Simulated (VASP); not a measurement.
Single-point calculation of SnO

The run: single-point calculation of SnO (Pm-3m, 2 atoms in the cell). Method and program: DFT, plane waves, PAW, settings varied from a r2SCAN run (VASP 6.6.1).

The structure was built on a prototype by a generator. The geometry comes from this level: r2SCAN (a point of a series of strains).

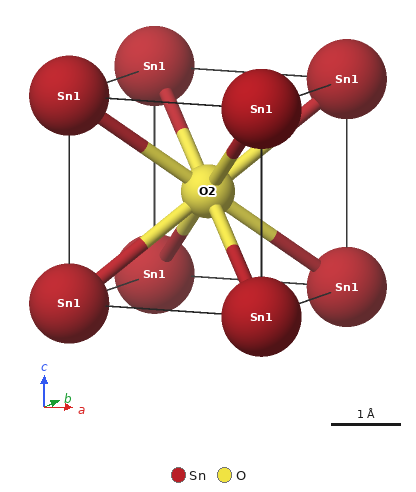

Fig. 1: The input geometry (ball-and-stick view of the cell of the calculation, seen slightly off an axis; atoms are numbered from 1 in the order of the input). Near neighbours in the crystal (not all of them lie inside the picture): Sn has 8 O at 2.64 Å; O has 8 Sn at 2.64 Å.

## Summary

- outcome: converged
- space group (tolerance 0.01 Å): Pm-3m (221)
- electrons treated: 20
- free energy: −31.5598 eV
- Fermi energy: 9.271 eV
- band gap: none (metallic)
- pressure: 6.48 GPa
- largest force (length of the vector): under 0.001 eV/Å
- hardware: 1 CPU thread, shared host
- wall time: 40 s
- peak memory: 0.18 GiB

## Remarks

Settings chosen away from the usual ones: ISMEAR = 2; SIGMA = 0.2; ENCUT = 800; ISYM = 1. These settings are looser than, or depart from, a standard set-up, so the numbers are not reference values for this system.

## INCAR
```
EDIFF = 1.00e-07
ALGO = Normal
METAGGA = R2SCAN
PREC = Accurate
IBRION = -1
ISIF = 2
NBANDS = 17
NELM = 120
NSW = 0
LASPH = .TRUE.
LCHARG = .FALSE.
LWAVE = .FALSE.
LREAL = .FALSE.
ISMEAR = 2
SIGMA = 0.2
ENCUT = 800
ISYM = 1
```

## KPOINTS
```
KPOINTS created by Atomic Simulation Environment
0
Gamma
8 8 8
0 0 0
```

## POSCAR
```
Sn O
 1.0000000000000000
     3.0515798887000001    0.0000000000000000    0.0000000000000000
     0.0000000000000000    3.0515798887000001    0.0000000000000000
     0.0000000000000000    0.0000000000000000    3.0515798887000001
 Sn  O
   1   1
Cartesian
  0.0000000000000000  0.0000000000000000  0.0000000000000000
  1.5257899443500000  1.5257899443500000  1.5257899443500000
```

Run as:
```bash
mpirun -np 1 vasp_std
```

## OSZICAR
```
N       E                     dE             d eps       ncg     rms          rms(c)
DAV:   1     0.156449605564E+03    0.15645E+03   -0.13614E+04  1216   0.247E+03
DAV:   2    -0.212480792746E+02   -0.17770E+03   -0.16813E+03  1358   0.500E+02
DAV:   3    -0.374729873098E+02   -0.16225E+02   -0.16088E+02  1311   0.121E+02
DAV:   4    -0.378444333033E+02   -0.37145E+00   -0.37116E+00  1351   0.188E+01
DAV:   5    -0.378533692784E+02   -0.89360E-02   -0.89354E-02  1556   0.282E+00    0.739E+00
DAV:   6    -0.314938813165E+02    0.63595E+01   -0.63459E+00  1556   0.430E+01    0.306E+00
DAV:   7    -0.315630491312E+02   -0.69168E-01   -0.62791E-01  1306   0.618E+00    0.142E+00
DAV:   8    -0.315599508958E+02    0.30982E-02   -0.95799E-02  1327   0.352E+00    0.326E-01
DAV:   9    -0.315592641388E+02    0.68676E-03   -0.84663E-03  1633   0.842E-01    0.101E-01
DAV:  10    -0.315598807395E+02   -0.61660E-03   -0.18141E-03  1358   0.349E-01    0.871E-02
DAV:  11    -0.315597792131E+02    0.10153E-03   -0.22886E-04  1395   0.111E-01    0.353E-02
DAV:  12    -0.315597784754E+02    0.73766E-06   -0.33958E-05  1316   0.583E-02    0.185E-02
DAV:  13    -0.315597789949E+02   -0.51945E-06   -0.62366E-06  1441   0.319E-02    0.656E-03
DAV:  14    -0.315597785333E+02    0.46151E-06   -0.12208E-06  1353   0.976E-03    0.125E-03
DAV:  15    -0.315597785078E+02    0.25560E-07   -0.16862E-07  1239   0.440E-03
   1 F= -.31559779E+02 E0= -.31559496E+02  d E =-.113069E-02
```

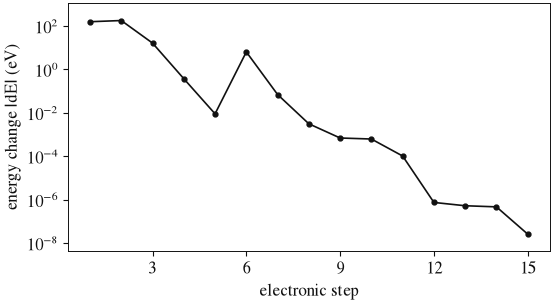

Fig. 2: Convergence of the self-consistent field: energy change |dE| against the electronic step. It takes 15 electronic steps. The density is held fixed in the first few steps, and dE rises again when its update begins.

## Parts of OUTCAR
```
k-points           NKPTS =     35   k-points in BZ     NKDIM =     35   number of bands    NBANDS=     17

   NELECT =      20.0000    total number of electrons

   dimension x,y,z NGX =    28 NGY =   28 NGZ =   28
   dimension x,y,z NGXF=    56 NGYF=   56 NGZF=   56

  energy-cutoff  :      800.00
  volume of cell :       28.42
      direct lattice vectors                 reciprocal lattice vectors
     3.051579889  0.000000000  0.000000000     0.327699106  0.000000000  0.000000000
     0.000000000  3.051579889  0.000000000     0.000000000  0.327699106  0.000000000
     0.000000000  0.000000000  3.051579889     0.000000000  0.000000000  0.327699106

 k-points in reciprocal lattice and weights: KPOINTS created by Atomic Simulation Env
   0.00000000  0.00000000  0.00000000       0.002
   0.12500000  0.00000000  0.00000000       0.012
   0.25000000  0.00000000  0.00000000       0.012
   0.37500000  0.00000000  0.00000000       0.012
   0.50000000  0.00000000  0.00000000       0.006
   0.12500000  0.12500000  0.00000000       0.023
   0.25000000  0.12500000  0.00000000       0.047
   0.37500000  0.12500000  0.00000000       0.047
   0.50000000  0.12500000  0.00000000       0.023
   0.25000000  0.25000000  0.00000000       0.023
   0.37500000  0.25000000  0.00000000       0.047
   0.50000000  0.25000000  0.00000000       0.023
   0.37500000  0.37500000  0.00000000       0.023
   0.50000000  0.37500000  0.00000000       0.023
   0.50000000  0.50000000  0.00000000       0.006
   0.12500000  0.12500000  0.12500000       0.016
   0.25000000  0.12500000  0.12500000       0.047
   0.37500000  0.12500000  0.12500000       0.047
   0.50000000  0.12500000  0.12500000       0.023
   0.25000000  0.25000000  0.12500000       0.047
   0.37500000  0.25000000  0.12500000       0.094
   0.50000000  0.25000000  0.12500000       0.047
   0.37500000  0.37500000  0.12500000       0.047
   0.50000000  0.37500000  0.12500000       0.047
   0.50000000  0.50000000  0.12500000       0.012
   0.25000000  0.25000000  0.25000000       0.016
   0.37500000  0.25000000  0.25000000       0.047
   0.50000000  0.25000000  0.25000000       0.023
   0.37500000  0.37500000  0.25000000       0.047
   0.50000000  0.37500000  0.25000000       0.047
   0.50000000  0.50000000  0.25000000       0.012
   0.37500000  0.37500000  0.37500000       0.016
   0.50000000  0.37500000  0.37500000       0.023
   0.50000000  0.50000000  0.37500000       0.012
   0.50000000  0.50000000  0.50000000       0.002

 E-fermi :   9.2712

 k-point     1 :       0.0000    0.0000    0.0000
  band No.  band energies     occupation
      1     -13.5431      2.00000
      2     -13.5431      2.00000
      3     -13.0915      2.00000
      4     -13.0915      2.00000
      5     -13.0915      2.00000
      6     -10.5671      2.00000
      7       1.4106      2.00000
      8       6.0661      2.00000
      9       6.0661      2.00000
     10       6.0661      2.00000
     11      17.7556      0.00000
     12      17.7556      0.00000
     13      18.1283      0.00000
     14      18.1283      0.00000
     15      18.1283      0.00000
     16      29.8963      0.00000
     17      29.8964      0.00000

 k-point     2 :       0.1250    0.0000    0.0000
  band No.  band energies     occupation
      1     -13.5402      2.00000
      2     -13.4956      2.00000
      3     -13.1085      2.00000
      4     -13.1085      2.00000
      5     -13.0901      2.00000
      6     -10.4664      2.00000
      7       1.1333      2.00000
      8       6.1773      2.00000
      9       6.1773      2.00000
     10       6.2042      2.00000
     11      15.4389      0.00000
     12      17.9510      0.00000
     13      18.0041      0.00000
     14      18.0041      0.00000
     15      20.4601      0.00000
     16      27.8730      0.00000
     17      28.9753      0.00000

 k-point     3 :       0.2500    0.0000    0.0000
  band No.  band energies     occupation
      1     -13.5330      2.00000
      2     -13.3810      2.00000
      3     -13.1492      2.00000
      4     -13.1492      2.00000
      5     -13.0867      2.00000
      6     -10.2071      2.00000
      7       0.4704      2.00000
      8       6.4587      2.00000
      9       6.4587      2.00000
     10       6.6494      2.00000
     11      13.0156      0.00000
     12      17.6464      0.00000
     13      17.6464      0.00000
     14      18.5423      0.00000
     15      23.0721      0.00000
     16      25.1811      0.00000
     17      28.1541      0.00000

 k-point     4 :       0.3750    0.0000    0.0000
  band No.  band energies     occupation
      1     -13.5259      2.00000
      2     -13.2662      2.00000
      3     -13.1895      2.00000
      4     -13.1895      2.00000
      5     -13.0832      2.00000
      6      -9.9206      2.00000
      7      -0.1891      2.00000
      8       6.7612      2.00000
      9       6.7612      2.00000
     10       7.4302      2.00000
     11      10.8977      0.00000
     12      17.2120      0.00000
     13      17.2120      0.00000
     14      19.5422      0.00000
     15      22.8592      0.00000
     16      25.6799      0.00000
     17      28.0564      0.00000

 k-point     5 :       0.5000    0.0000    0.0000
  band No.  band energies     occupation
      1     -13.5229      2.00000
      2     -13.2186      2.00000
      3     -13.2061      2.00000
      4     -13.2061      2.00000
      5     -13.0818      2.00000
      6      -9.7925      2.00000
      7      -0.4635      2.00000
      8       6.8939      2.00000
      9       6.8939      2.00000
     10       8.1581      2.00000
     11       9.6970      0.00927
     12      17.0115      0.00000
     13      17.0115      0.00000
     14      20.8571      0.00000
     15      21.0982      0.00000
     16      27.8907      0.00000
     17      28.1647      0.00000

 [... the levels of 29 k-points are left out ...]

 k-point    35 :       0.5000    0.5000    0.5000
  band No.  band energies     occupation
      1     -13.3417      2.00000
      2     -13.3417      2.00000
      3     -13.3417      2.00000
      4     -12.9908      2.00000
      5     -12.9908      2.00000
      6      -9.0151      2.00000
      7       5.2174      2.00000
      8       5.2174      2.00000
      9       5.2174      2.00000
     10       8.3314      2.00000
     11       9.0838      2.10292
     12       9.0838      2.10292
     13       9.0838      2.10292
     14      22.8440      0.00000
     15      22.8440      0.00000
     16      22.8440      0.00000
     17      30.4220      0.00000

  Total        1.1494361      1.1494361      1.1494361      0.0000000      0.0000000      0.0000000
  in kB       64.8068922     64.8068922     64.8068922      0.0000000      0.0000000      0.0000000
  external PRESSURE =      64.8068922 kB  Pullay stress =       0.0000000 kB

 POSITION                                       TOTAL-FORCE (eV/Angst)
 -----------------------------------------------------------------------------------
      0.00000      0.00000      0.00000         0.000000      0.000000      0.000000
      1.52579      1.52579      1.52579         0.000000      0.000000      0.000000
 -----------------------------------------------------------------------------------
    total drift:                               -0.000000      0.000000      0.000000

  FREE ENERGIE OF THE ION-ELECTRON SYSTEM (eV)
  ---------------------------------------------------
  free  energy   TOTEN  =       -31.5597785078 eV

  energy  without entropy=      -31.5586478159  energy(sigma->0) =      -31.55949583
```

Hardware used: one MPI rank of Intel Xeon 6975P-C. The machine was shared with other jobs.
